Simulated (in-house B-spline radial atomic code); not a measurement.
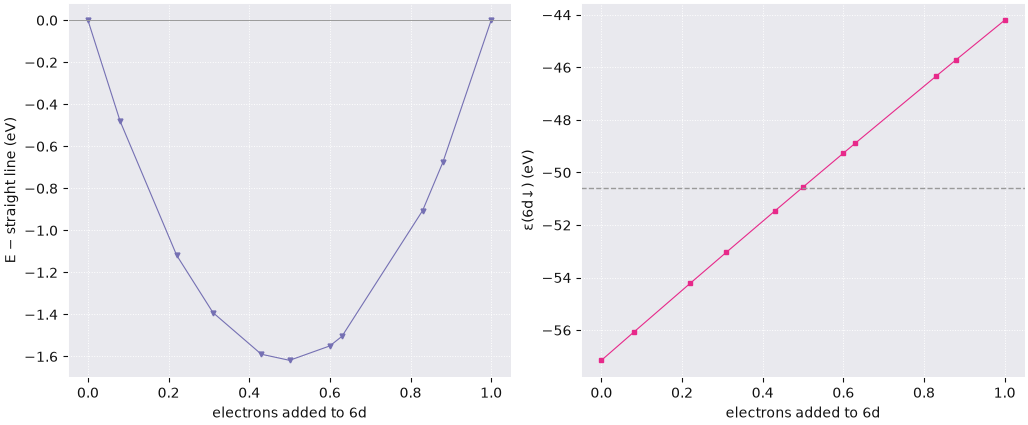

Level of theory: scalar-relativistic (spin-free one-electron X2C) OLYP, spin-polarised, spherical fractional occupations, Fermi nucleus, basis-set limit. Computed with an in-house B-spline radial code. The occupation of the 6d shell is varied from Og²⁺ ([Rn] 5f14 6d9 7s2 7p5 (high spin)) to Og⁺ ([Rn] 5f14 6d10 7s2 7p5 (high spin)), with spherical fractional occupations. The plot shows the total energy less the straight line between the end points, and the eigenvalue of 6d↓ (the dashed line is minus the energy to take the whole electron out).

**Is the energy convex or concave in the occupation, and by how much?**

The curve is convex (below the straight line), with the largest deviation among the points computed, −1.62 eV, at 0.5. The end points differ by 50.6 eV, the energy to take the electron out. The eigenvalue, which is the slope of the energy (Janak's theorem), moves from −57.1 eV at 0 to −44.2 eV at 1; for a straight line it would stay constant, and a parabola would sag by an eighth of this change, scaled to a whole electron, 1.62 eV. Convexity is the mark of the delocalisation error, which puts fractional charges too low; for p, d and f shells the spherical spreading of the fraction adds to it. The shell lies under occupied ones, so the straight line is a guide here rather than an exact condition.

Timing: 11 timed runs behind this took 0.17 to 0.25 s of wall time each (median 0.17 s), on one thread (processor not recorded).
